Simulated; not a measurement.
**MoH2Cl6O: molecular dynamics (part 1 of 4)**

System: MoH2Cl6O.
Method: RKS PBE/def2-SVP.

It belongs to a series of runs on one base structure; here: dynamics from the highest image of the converged band. Figures and captions count atoms from 1; the log counts them from 0 in places.

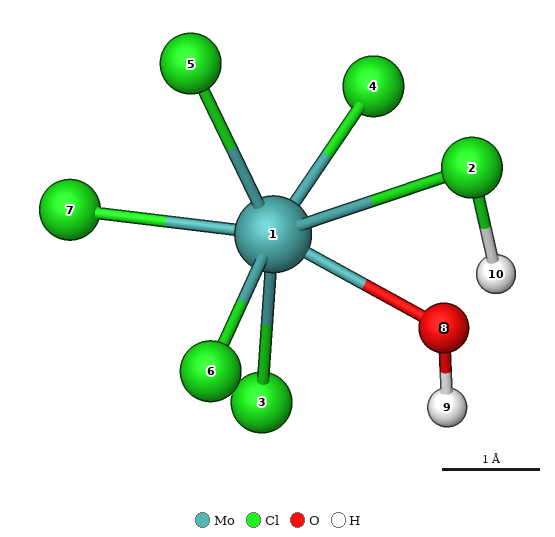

**Figure 1.** The input geometry (ball-and-stick view, seen at a tilt; atoms are numbered from 1 in the order of the input). Sticks mark near contacts.

Input:
```yaml
crystal:
  periodic: [false, false, false]
  atoms:
    - { symbol: Mo, position_ang: [0.187201, 0.247339, -0.094063] }
    - { symbol: Cl, position_ang: [-0.67049, 0.629224, 2.671422] }
    - { symbol: Cl, position_ang: [2.387669, 0.257977, -1.120396] }
    - { symbol: Cl, position_ang: [-0.169452, 2.511066, -0.301824] }
    - { symbol: Cl, position_ang: [-2.132379, -0.057325, -0.085606] }
    - { symbol: Cl, position_ang: [0.410978, -1.933151, 0.619901] }
    - { symbol: Cl, position_ang: [-0.212898, -0.248201, -2.343146] }
    - { symbol: O, position_ang: [1.534027, 0.749571, 1.334787] }
    - { symbol: H, position_ang: [2.481695, 0.649903, 1.086459] }
    - { symbol: H, position_ang: [0.761349, 0.748297, 2.351267] }
basis:
  gaussian: { orbitals: def2-SVP }
hamiltonian:
  xc: pbe
md:
  timestep: 0.5
  n_steps: 200
  ensemble: nve
  temperature: 300.0
  initial_velocities: maxwell_boltzmann
  seed: 6646
```

Launched with:
```bash
dft run input.yaml --threads 4 --pin off --max-ram 5120MiB --backend cpu --events-out ev --progress --plain --runs-dir out
```

The program's output:
```
Engine: dft, aarch64-unknown-linux-gnu
Functional definition: PBE
  parameter kappa = 0.804
  parameter beta = 0.06672455060314922
  exchange = pbe_x(kappa = kappa, mu = beta*pi^2/3)
  correlation = pbe_c(beta = beta)
1732 factors; their error is unknown
mean field evaluation 1: about -79011.8551 eV, gradient 6.2e1 eV
mean field evaluation 2: about -78734.7288 eV, gradient 2.9e2 eV
mean field evaluation 4: about -79006.2808 eV, gradient 7.6e1 eV
mean field evaluation 8: about -79019.5476 eV, gradient 2.1e0 eV
mean field evaluation 16: about -79019.4760 eV, gradient 5.0e-2 eV
mean field evaluation 32: about -78972.2879 eV, gradient 1.1e2 eV
mean field -79019.47601739 eV, -2903.9121823145 hartree, gradient 2.0e-5 eV, S^2 0.000000; 4 other end points of the search recorded, 0 dependent functions left out
the calculation of the forces begins
reference -79019.47609408 eV, -2903.9121851330 hartree; 63, 63 occupied and 100, 100 virtual orbitals, 1732 factors
md step     0: t =     0.00 fs  T =   300.0 K  F+E_penalty+E_count = -79019.47601739 eV  E_kin = 0.310224 eV  conserved = -79019.16579339 eV  (141 SCF iters)
these checks for a lower state are left out or cut short: starts, cluster_reference, orbital_swaps, neighbouring_geometries, increment
1732 factors; their error is unknown
mean field -79019.47167891 eV, -2903.9120228784 hartree, gradient 1.9e-5 eV, S^2 0.000000; 0 other end points of the search recorded, 0 dependent functions left out
the calculation of the forces begins
reference -79019.47175560 eV, -2903.9120256967 hartree; 63, 63 occupied and 100, 100 virtual orbitals, 1732 factors
md step     1: t =     0.50 fs  T =   296.0 K  F+E_penalty+E_count = -79019.47167891 eV  E_kin = 0.306055 eV  conserved = -79019.16562432 eV  (37 SCF iters)
[... from here on the SCF iterations and repeated set-up lines of each step are left out, up to the last step ...]
md step     2: t =     1.00 fs  T =   285.6 K  F+E_penalty+E_count = -79019.46064998 eV  E_kin = 0.295295 eV  conserved = -79019.16535494 eV  (38 SCF iters)
md step     3: t =     1.50 fs  T =   272.6 K  F+E_penalty+E_count = -79019.44693723 eV  E_kin = 0.281842 eV  conserved = -79019.16509516 eV  (38 SCF iters)
md step     4: t =     2.00 fs  T =   260.7 K  F+E_penalty+E_count = -79019.43453506 eV  E_kin = 0.269618 eV  conserved = -79019.16491740 eV  (37 SCF iters)
md step     5: t =     2.50 fs  T =   252.8 K  F+E_penalty+E_count = -79019.42623310 eV  E_kin = 0.261379 eV  conserved = -79019.16485446 eV  (38 SCF iters)
md step     6: t =     3.00 fs  T =   249.6 K  F+E_penalty+E_count = -79019.42303511 eV  E_kin = 0.258124 eV  conserved = -79019.16491101 eV  (38 SCF iters)
md step     7: t =     3.50 fs  T =   250.4 K  F+E_penalty+E_count = -79019.42405337 eV  E_kin = 0.258983 eV  conserved = -79019.16507083 eV  (39 SCF iters)
md step     8: t =     4.00 fs  T =   252.9 K  F+E_penalty+E_count = -79019.42677384 eV  E_kin = 0.261477 eV  conserved = -79019.16529679 eV  (39 SCF iters)
md step     9: t =     4.50 fs  T =   253.5 K  F+E_penalty+E_count = -79019.42768599 eV  E_kin = 0.262161 eV  conserved = -79019.16552544 eV  (39 SCF iters)
md step    10: t =     5.00 fs  T =   249.2 K  F+E_penalty+E_count = -79019.42332528 eV  E_kin = 0.257655 eV  conserved = -79019.16566993 eV  (39 SCF iters)
md step    11: t =     5.50 fs  T =   237.9 K  F+E_penalty+E_count = -79019.41165122 eV  E_kin = 0.246009 eV  conserved = -79019.16564174 eV  (39 SCF iters)
md step    12: t =     6.00 fs  T =   220.4 K  F+E_penalty+E_count = -79019.39335568 eV  E_kin = 0.227948 eV  conserved = -79019.16540810 eV  (39 SCF iters)
md step    13: t =     6.50 fs  T =   200.4 K  F+E_penalty+E_count = -79019.37226066 eV  E_kin = 0.207213 eV  conserved = -79019.16504762 eV  (38 SCF iters)
md step    14: t =     7.00 fs  T =   183.0 K  F+E_penalty+E_count = -79019.35401027 eV  E_kin = 0.189263 eV  conserved = -79019.16474682 eV  (39 SCF iters)
md step    15: t =     7.50 fs  T =   172.7 K  F+E_penalty+E_count = -79019.34323382 eV  E_kin = 0.178548 eV  conserved = -79019.16468586 eV  (39 SCF iters)
md step    16: t =     8.00 fs  T =   170.2 K  F+E_penalty+E_count = -79019.34087134 eV  E_kin = 0.175974 eV  conserved = -79019.16489701 eV  (39 SCF iters)
md step    17: t =     8.50 fs  T =   172.6 K  F+E_penalty+E_count = -79019.34369401 eV  E_kin = 0.178456 eV  conserved = -79019.16523823 eV  (39 SCF iters)
md step    18: t =     9.00 fs  T =   174.9 K  F+E_penalty+E_count = -79019.34639068 eV  E_kin = 0.180878 eV  conserved = -79019.16551259 eV  (39 SCF iters)
md step    19: t =     9.50 fs  T =   173.0 K  F+E_penalty+E_count = -79019.34453007 eV  E_kin = 0.178926 eV  conserved = -79019.16560364 eV  (38 SCF iters)
md step    20: t =    10.00 fs  T =   165.3 K  F+E_penalty+E_count = -79019.33641507 eV  E_kin = 0.170902 eV  conserved = -79019.16551298 eV  (38 SCF iters)
md step    21: t =    10.50 fs  T =   152.7 K  F+E_penalty+E_count = -79019.32318160 eV  E_kin = 0.157867 eV  conserved = -79019.16531464 eV  (39 SCF iters)
md step    22: t =    11.00 fs  T =   138.0 K  F+E_penalty+E_count = -79019.30774679 eV  E_kin = 0.142654 eV  conserved = -79019.16509322 eV  (39 SCF iters)
md step    23: t =    11.50 fs  T =   124.4 K  F+E_penalty+E_count = -79019.29350244 eV  E_kin = 0.128591 eV  conserved = -79019.16491187 eV  (39 SCF iters)
md step    24: t =    12.00 fs  T =   114.6 K  F+E_penalty+E_count = -79019.28328464 eV  E_kin = 0.118477 eV  conserved = -79019.16480743 eV  (39 SCF iters)
md step    25: t =    12.50 fs  T =   110.2 K  F+E_penalty+E_count = -79019.27874662 eV  E_kin = 0.113950 eV  conserved = -79019.16479633 eV  (38 SCF iters)
md step    26: t =    13.00 fs  T =   111.4 K  F+E_penalty+E_count = -79019.28006629 eV  E_kin = 0.115186 eV  conserved = -79019.16488046 eV  (39 SCF iters)
md step    27: t =    13.50 fs  T =   116.9 K  F+E_penalty+E_count = -79019.28590806 eV  E_kin = 0.120860 eV  conserved = -79019.16504849 eV  (38 SCF iters)
md step    28: t =    14.00 fs  T =   124.1 K  F+E_penalty+E_count = -79019.29363512 eV  E_kin = 0.128366 eV  conserved = -79019.16526879 eV  (39 SCF iters)
md step    29: t =    14.50 fs  T =   130.0 K  F+E_penalty+E_count = -79019.29986165 eV  E_kin = 0.134381 eV  conserved = -79019.16548104 eV  (39 SCF iters)
md step    30: t =    15.00 fs  T =   131.4 K  F+E_penalty+E_count = -79019.30144150 eV  E_kin = 0.135842 eV  conserved = -79019.16559917 eV  (39 SCF iters)
md step    31: t =    15.50 fs  T =   126.9 K  F+E_penalty+E_count = -79019.29681119 eV  E_kin = 0.131273 eV  conserved = -79019.16553846 eV  (38 SCF iters)
md step    32: t =    16.00 fs  T =   117.9 K  F+E_penalty+E_count = -79019.28721129 eV  E_kin = 0.121932 eV  conserved = -79019.16527943 eV  (39 SCF iters)
md step    33: t =    16.50 fs  T =   108.3 K  F+E_penalty+E_count = -79019.27686259 eV  E_kin = 0.111940 eV  conserved = -79019.16492276 eV  (39 SCF iters)
md step    34: t =    17.00 fs  T =   103.1 K  F+E_penalty+E_count = -79019.27133295 eV  E_kin = 0.106664 eV  conserved = -79019.16466854 eV  (38 SCF iters)
md step    35: t =    17.50 fs  T =   106.2 K  F+E_penalty+E_count = -79019.27451497 eV  E_kin = 0.109831 eV  conserved = -79019.16468382 eV  (39 SCF iters)
md step    36: t =    18.00 fs  T =   117.2 K  F+E_penalty+E_count = -79019.28616935 eV  E_kin = 0.121206 eV  conserved = -79019.16496315 eV  (38 SCF iters)
md step    37: t =    18.50 fs  T =   132.2 K  F+E_penalty+E_count = -79019.30201109 eV  E_kin = 0.136679 eV  conserved = -79019.16533184 eV  (39 SCF iters)
md step    38: t =    19.00 fs  T =   145.7 K  F+E_penalty+E_count = -79019.31629127 eV  E_kin = 0.150703 eV  conserved = -79019.16558872 eV  (38 SCF iters)
md step    39: t =    19.50 fs  T =   154.0 K  F+E_penalty+E_count = -79019.32484432 eV  E_kin = 0.159208 eV  conserved = -79019.16563670 eV  (38 SCF iters)
md step    40: t =    20.00 fs  T =   155.9 K  F+E_penalty+E_count = -79019.32666687 eV  E_kin = 0.161166 eV  conserved = -79019.16550101 eV  (39 SCF iters)
md step    41: t =    20.50 fs  T =   153.2 K  F+E_penalty+E_count = -79019.32364968 eV  E_kin = 0.158377 eV  conserved = -79019.16527279 eV  (38 SCF iters)
md step    42: t =    21.00 fs  T =   149.1 K  F+E_penalty+E_count = -79019.31924904 eV  E_kin = 0.154205 eV  conserved = -79019.16504386 eV  (38 SCF iters)
md step    43: t =    21.50 fs  T =   147.1 K  F+E_penalty+E_count = -79019.31703027 eV  E_kin = 0.152148 eV  conserved = -79019.16488247 eV  (39 SCF iters)
md step    44: t =    22.00 fs  T =   149.6 K  F+E_penalty+E_count = -79019.31955487 eV  E_kin = 0.154728 eV  conserved = -79019.16482733 eV  (39 SCF iters)
md step    45: t =    22.50 fs  T =   157.5 K  F+E_penalty+E_count = -79019.32772095 eV  E_kin = 0.162826 eV  conserved = -79019.16489500 eV  (38 SCF iters)
md step    46: t =    23.00 fs  T =   169.6 K  F+E_penalty+E_count = -79019.34049365 eV  E_kin = 0.175413 eV  conserved = -79019.16508060 eV  (38 SCF iters)
md step    47: t =    23.50 fs  T =   183.4 K  F+E_penalty+E_count = -79019.35500918 eV  E_kin = 0.189657 eV  conserved = -79019.16535230 eV  (38 SCF iters)
md step    48: t =    24.00 fs  T =   194.9 K  F+E_penalty+E_count = -79019.36713346 eV  E_kin = 0.201491 eV  conserved = -79019.16564198 eV  (37 SCF iters)
md step    49: t =    24.50 fs  T =   199.9 K  F+E_penalty+E_count = -79019.37259823 eV  E_kin = 0.206756 eV  conserved = -79019.16584230 eV  (38 SCF iters)
md step    50: t =    25.00 fs  T =   196.2 K  F+E_penalty+E_count = -79019.36868180 eV  E_kin = 0.202844 eV  conserved = -79019.16583762 eV  (38 SCF iters)
md step    51: t =    25.50 fs  T =   184.1 K  F+E_penalty+E_count = -79019.35591472 eV  E_kin = 0.190337 eV  conserved = -79019.16557816 eV  (37 SCF iters)
md step    52: t =    26.00 fs  T =   167.8 K  F+E_penalty+E_count = -79019.33868938 eV  E_kin = 0.173530 eV  conserved = -79019.16515912 eV  (38 SCF iters)
md step    53: t =    26.50 fs  T =   153.6 K  F+E_penalty+E_count = -79019.32366784 eV  E_kin = 0.158854 eV  conserved = -79019.16481345 eV  (39 SCF iters)
md step    54: t =    27.00 fs  T =   146.5 K  F+E_penalty+E_count = -79019.31625195 eV  E_kin = 0.151497 eV  conserved = -79019.16475474 eV  (39 SCF iters)
md step    55: t =    27.50 fs  T =   147.4 K  F+E_penalty+E_count = -79019.31743239 eV  E_kin = 0.152437 eV  conserved = -79019.16499534 eV  (38 SCF iters)
md step    56: t =    28.00 fs  T =   153.0 K  F+E_penalty+E_count = -79019.32359794 eV  E_kin = 0.158257 eV  conserved = -79019.16534108 eV  (39 SCF iters)
md step    57: t =    28.50 fs  T =   158.4 K  F+E_penalty+E_count = -79019.32939031 eV  E_kin = 0.163824 eV  conserved = -79019.16556588 eV  (39 SCF iters)
md step    58: t =    29.00 fs  T =   160.1 K  F+E_penalty+E_count = -79019.33111075 eV  E_kin = 0.165536 eV  conserved = -79019.16557461 eV  (39 SCF iters)
md step    59: t =    29.50 fs  T =   157.5 K  F+E_penalty+E_count = -79019.32829734 eV  E_kin = 0.162882 eV  conserved = -79019.16541556 eV  (39 SCF iters)
md step    60: t =    30.00 fs  T =   152.7 K  F+E_penalty+E_count = -79019.32314142 eV  E_kin = 0.157941 eV  conserved = -79019.16520010 eV  (39 SCF iters)
md step    61: t =    30.50 fs  T =   148.8 K  F+E_penalty+E_count = -79019.31885542 eV  E_kin = 0.153831 eV  conserved = -79019.16502462 eV  (39 SCF iters)
md step    62: t =    31.00 fs  T =   148.2 K  F+E_penalty+E_count = -79019.31814692 eV  E_kin = 0.153204 eV  conserved = -79019.16494291 eV  (39 SCF iters)
md step    63: t =    31.50 fs  T =   152.1 K  F+E_penalty+E_count = -79019.32229827 eV  E_kin = 0.157326 eV  conserved = -79019.16497235 eV  (37 SCF iters)
md step    64: t =    32.00 fs  T =   160.3 K  F+E_penalty+E_count = -79019.33083272 eV  E_kin = 0.165727 eV  conserved = -79019.16510564 eV  (38 SCF iters)
md step    65: t =    32.50 fs  T =   170.5 K  F+E_penalty+E_count = -79019.34159734 eV  E_kin = 0.176277 eV  conserved = -79019.16532036 eV  (38 SCF iters)
md step    66: t =    33.00 fs  T =   179.5 K  F+E_penalty+E_count = -79019.35115549 eV  E_kin = 0.185583 eV  conserved = -79019.16557222 eV  (39 SCF iters)
md step    67: t =    33.50 fs  T =   183.5 K  F+E_penalty+E_count = -79019.35554242 eV  E_kin = 0.189754 eV  conserved = -79019.16578873 eV  (39 SCF iters)
md step    68: t =    34.00 fs  T =   179.5 K  F+E_penalty+E_count = -79019.35145840 eV  E_kin = 0.185585 eV  conserved = -79019.16587372 eV  (38 SCF iters)
md step    69: t =    34.50 fs  T =   166.4 K  F+E_penalty+E_count = -79019.33777556 eV  E_kin = 0.172034 eV  conserved = -79019.16574144 eV  (39 SCF iters)
md step    70: t =    35.00 fs  T =   146.4 K  F+E_penalty+E_count = -79019.31677081 eV  E_kin = 0.151382 eV  conserved = -79019.16538843 eV  (90 SCF iters)
md step    71: t =    35.50 fs  T =   124.8 K  F+E_penalty+E_count = -79019.29404346 eV  E_kin = 0.129094 eV  conserved = -79019.16494956 eV  (39 SCF iters)
md step    72: t =    36.00 fs  T =   108.0 K  F+E_penalty+E_count = -79019.27638335 eV  E_kin = 0.111730 eV  conserved = -79019.16465337 eV  (39 SCF iters)
md step    73: t =    36.50 fs  T =   100.3 K  F+E_penalty+E_count = -79019.26833161 eV  E_kin = 0.103667 eV  conserved = -79019.16466477 eV  (39 SCF iters)
md step    74: t =    37.00 fs  T =   101.3 K  F+E_penalty+E_count = -79019.26974465 eV  E_kin = 0.104797 eV  conserved = -79019.16494772 eV  (38 SCF iters)
md step    75: t =    37.50 fs  T =   107.3 K  F+E_penalty+E_count = -79019.27630758 eV  E_kin = 0.111007 eV  conserved = -79019.16530089 eV  (39 SCF iters)
md step    76: t =    38.00 fs  T =   113.1 K  F+E_penalty+E_count = -79019.28250084 eV  E_kin = 0.116977 eV  conserved = -79019.16552382 eV  (39 SCF iters)
md step    77: t =    38.50 fs  T =   115.2 K  F+E_penalty+E_count = -79019.28464751 eV  E_kin = 0.119107 eV  conserved = -79019.16554007 eV  (39 SCF iters)
md step    78: t =    39.00 fs  T =   113.0 K  F+E_penalty+E_count = -79019.28219540 eV  E_kin = 0.116801 eV  conserved = -79019.16539462 eV  (39 SCF iters)
md step    79: t =    39.50 fs  T =   108.3 K  F+E_penalty+E_count = -79019.27715530 eV  E_kin = 0.111970 eV  conserved = -79019.16518491 eV  (39 SCF iters)
md step    80: t =    40.00 fs  T =   104.1 K  F+E_penalty+E_count = -79019.27266818 eV  E_kin = 0.107670 eV  conserved = -79019.16499770 eV  (38 SCF iters)
md step    81: t =    40.50 fs  T =   103.2 K  F+E_penalty+E_count = -79019.27162778 eV  E_kin = 0.106739 eV  conserved = -79019.16488870 eV  (38 SCF iters)
md step    82: t =    41.00 fs  T =   107.2 K  F+E_penalty+E_count = -79019.27575395 eV  E_kin = 0.110870 eV  conserved = -79019.16488351 eV  (38 SCF iters)
md step    83: t =    41.50 fs  T =   116.2 K  F+E_penalty+E_count = -79019.28514120 eV  E_kin = 0.120155 eV  conserved = -79019.16498654 eV  (39 SCF iters)
md step    84: t =    42.00 fs  T =   128.6 K  F+E_penalty+E_count = -79019.29817425 eV  E_kin = 0.132990 eV  conserved = -79019.16518379 eV  (39 SCF iters)
md step    85: t =    42.50 fs  T =   141.5 K  F+E_penalty+E_count = -79019.31176033 eV  E_kin = 0.146319 eV  conserved = -79019.16544140 eV  (39 SCF iters)
md step    86: t =    43.00 fs  T =   151.1 K  F+E_penalty+E_count = -79019.32191797 eV  E_kin = 0.156222 eV  conserved = -79019.16569625 eV  (38 SCF iters)
md step    87: t =    43.50 fs  T =   153.7 K  F+E_penalty+E_count = -79019.32482284 eV  E_kin = 0.158968 eV  conserved = -79019.16585510 eV  (39 SCF iters)
md step    88: t =    44.00 fs  T =   147.4 K  F+E_penalty+E_count = -79019.31827732 eV  E_kin = 0.152459 eV  conserved = -79019.16581846 eV  (39 SCF iters)
md step    89: t =    44.50 fs  T =   133.1 K  F+E_penalty+E_count = -79019.30318507 eV  E_kin = 0.137643 eV  conserved = -79019.16554210 eV  (39 SCF iters)
md step    90: t =    45.00 fs  T =   115.1 K  F+E_penalty+E_count = -79019.28409435 eV  E_kin = 0.118986 eV  conserved = -79019.16510790 eV  (38 SCF iters)
md step    91: t =    45.50 fs  T =    99.7 K  F+E_penalty+E_count = -79019.26782074 eV  E_kin = 0.103094 eV  conserved = -79019.16472700 eV  (38 SCF iters)
md step    92: t =    46.00 fs  T =    92.5 K  F+E_penalty+E_count = -79019.26023292 eV  E_kin = 0.095620 eV  conserved = -79019.16461330 eV  (39 SCF iters)
md step    93: t =    46.50 fs  T =    95.0 K  F+E_penalty+E_count = -79019.26308471 eV  E_kin = 0.098269 eV  conserved = -79019.16481577 eV  (39 SCF iters)
md step    94: t =    47.00 fs  T =   104.6 K  F+E_penalty+E_count = -79019.27330328 eV  E_kin = 0.108124 eV  conserved = -79019.16517948 eV  (39 SCF iters)
md step    95: t =    47.50 fs  T =   115.8 K  F+E_penalty+E_count = -79019.28526364 eV  E_kin = 0.119781 eV  conserved = -79019.16548232 eV  (39 SCF iters)
md step    96: t =    48.00 fs  T =   124.3 K  F+E_penalty+E_count = -79019.29411975 eV  E_kin = 0.128527 eV  conserved = -79019.16559284 eV  (39 SCF iters)
md step    97: t =    48.50 fs  T =   128.0 K  F+E_penalty+E_count = -79019.29788866 eV  E_kin = 0.132376 eV  conserved = -79019.16551259 eV  (39 SCF iters)
md step    98: t =    49.00 fs  T =   127.9 K  F+E_penalty+E_count = -79019.29755248 eV  E_kin = 0.132230 eV  conserved = -79019.16532296 eV  (38 SCF iters)
md step    99: t =    49.50 fs  T =   126.5 K  F+E_penalty+E_count = -79019.29588827 eV  E_kin = 0.130773 eV  conserved = -79019.16511552 eV  (39 SCF iters)
md step   100: t =    50.00 fs  T =   126.8 K  F+E_penalty+E_count = -79019.29604175 eV  E_kin = 0.131084 eV  conserved = -79019.16495809 eV  (37 SCF iters)
md step   101: t =    50.50 fs  T =   131.1 K  F+E_penalty+E_count = -79019.30042055 eV  E_kin = 0.135532 eV  conserved = -79019.16488844 eV  (38 SCF iters)
md step   102: t =    51.00 fs  T =   140.3 K  F+E_penalty+E_count = -79019.31004274 eV  E_kin = 0.145120 eV  conserved = -79019.16492229 eV  (38 SCF iters)
md step   103: t =    51.50 fs  T =   154.0 K  F+E_penalty+E_count = -79019.32426493 eV  E_kin = 0.159208 eV  conserved = -79019.16505700 eV  (37 SCF iters)
md step   104: t =    52.00 fs  T =   169.8 K  F+E_penalty+E_count = -79019.34083452 eV  E_kin = 0.175564 eV  conserved = -79019.16527045 eV  (37 SCF iters)
md step   105: t =    52.50 fs  T =   184.5 K  F+E_penalty+E_count = -79019.35629642 eV  E_kin = 0.190785 eV  conserved = -79019.16551158 eV  (37 SCF iters)
md step   106: t =    53.00 fs  T =   194.5 K  F+E_penalty+E_count = -79019.36686135 eV  E_kin = 0.201167 eV  conserved = -79019.16569482 eV  (37 SCF iters)
```

Timing: the PBE/def2-SVP dynamics run behind this (10 atoms in its input) took 10 min of wall time on 4 threads of Arm Neoverse V2, with a peak memory of 0.35 GiB. The host was shared, so the time is rough. The program was a development build.
